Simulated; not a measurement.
# CsPbBr₃: crystal structure

CsPbBr₃, tetragonal, space group P4/mbm (No. 127), with a = 7.928 Å and c = 5.889 Å. This is the relaxed structure, by LDA.

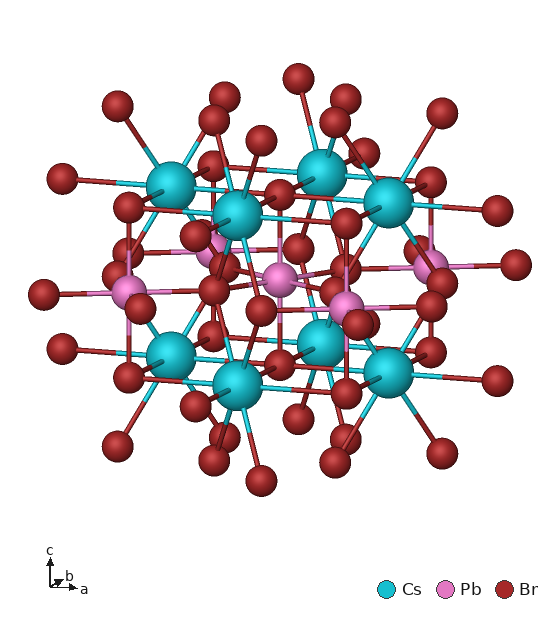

Atoms beyond the cell are drawn where they complete the neighbours of those inside.

Each Cs has eight Br neighbours, four at 3.55 Å and four at 3.96 Å. Around each Pb lie six Br, at the corners of an octahedron, 2.92–2.94 Å away. The PbBr₆ octahedra share corners with one another. Taken together, the bonds run through the whole crystal in three dimensions.

With 2 formula units in a cell of 370.2 Å³ the density is 5.20 g/cm³. This arrangement was built for the calculation; it isn't taken from a measured crystal.

Measured cost: 34 s on 4 threads of Intel Xeon Platinum 8488C (Sapphire Rapids), shared host (cell relaxation, LDA, CsPbBr3, 10 atoms, k-mesh 6×6×8, cutoff 420 eV).
